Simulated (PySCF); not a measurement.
C₄H₃ClO₂Si

```
atom    x (Å)    y (Å)    z (Å)
   O  -0.7297   2.4698  -0.3856
   C  -0.3854   1.3188  -0.2381
   C   1.0139   0.9185  -0.0007
   C   1.2449  -0.3809   0.2589
  Cl   2.7904  -1.0388   0.5563
   C   0.0684  -1.3000   0.2835
   O   0.1390  -2.4607   0.5995
  Si  -1.4796  -0.2709  -0.2426
   H   1.7927   1.6657  -0.0377
   H  -2.5319  -0.2800   0.7644
   H  -1.9173  -0.6387  -1.5840
```

Geometry: GFN2-xTB.

Level of theory: wB97X-D/def2-SVPD, SCF density, gas phase (PySCF 2.14.0).

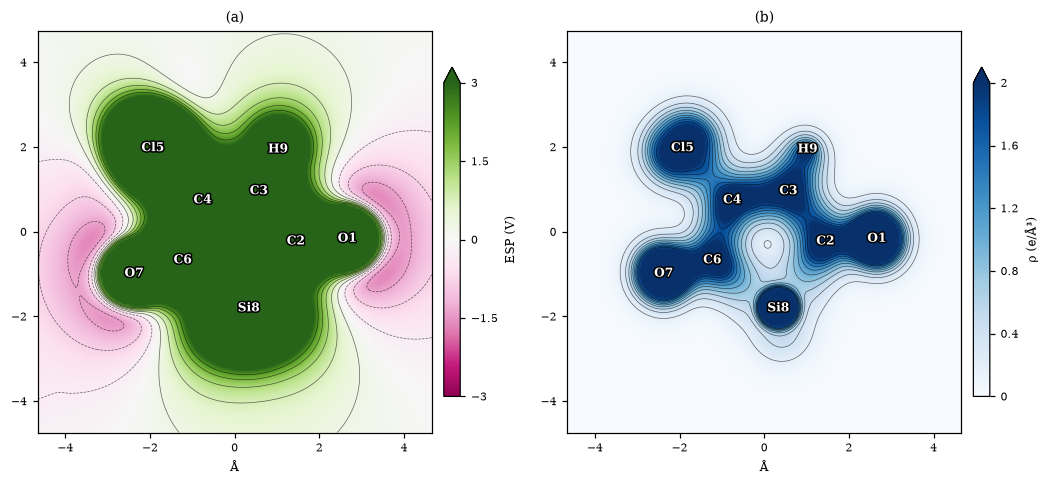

Figure 1. (a) electrostatic potential; (b) total electron density on the plane of atoms C3, C4 and Cl5.

> Read the bonding off the picture.

- The section cuts through O, C, Cl, Si and H sites.
- C–O (1.21 Å): ρ is about 3.3 e/Å³ halfway.
- C–C (1.35 Å): ρ at the midpoint is about 2.3 e/Å³.
- C–Cl (1.71 Å): ρ at the midpoint is about 1.5 e/Å³.
- C–Si (1.93 Å): ρ at the midpoint is about 0.92 e/Å³.
- C–H (1.08 Å): ρ at the midpoint is about 2 e/Å³.
- In this plane, outside the dense part of the molecule, the potential is most negative (−1.6 V) near O7.

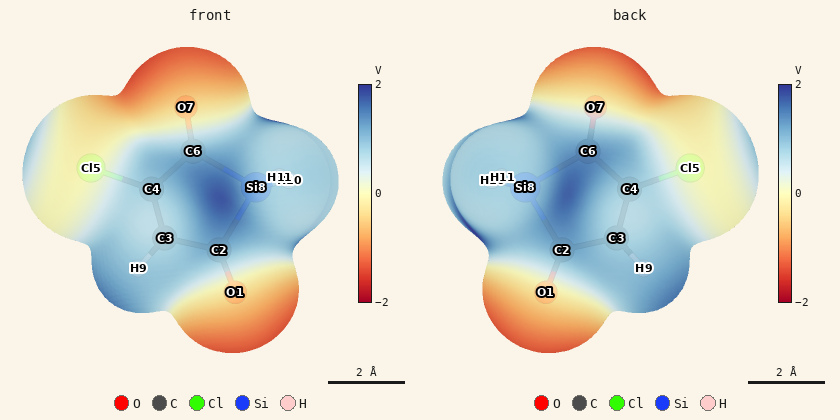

Figure 2. The molecular electrostatic potential painted on the density surface at 0.002 e/bohr³, seen from the front and from behind; the colour scale runs from red (negative) to blue (positive).

> Describe the electrostatic potential map.

The most negative region (about −1.4 V, or −32 kcal/mol for a unit charge) lies over O1 and O7, the most positive (about +1.9 V, or +44 kcal/mol for a unit charge) over Si8. Cl5 shows a σ-hole: about +0.9 V, or +21 kcal/mol for a unit charge at the tip opposite its bond, against about −0.2 V on its flanks.

> What dipole moment does the calculation give?

Its dipole moment is 0.56 D.

Run time: the TDDFT wB97X-D/def2-SVPD run behind this (11 atoms in its input) took 79 s on one thread of Arm Neoverse N1, with a peak memory of 0.85 GiB. The host was shared, so the time is rough.
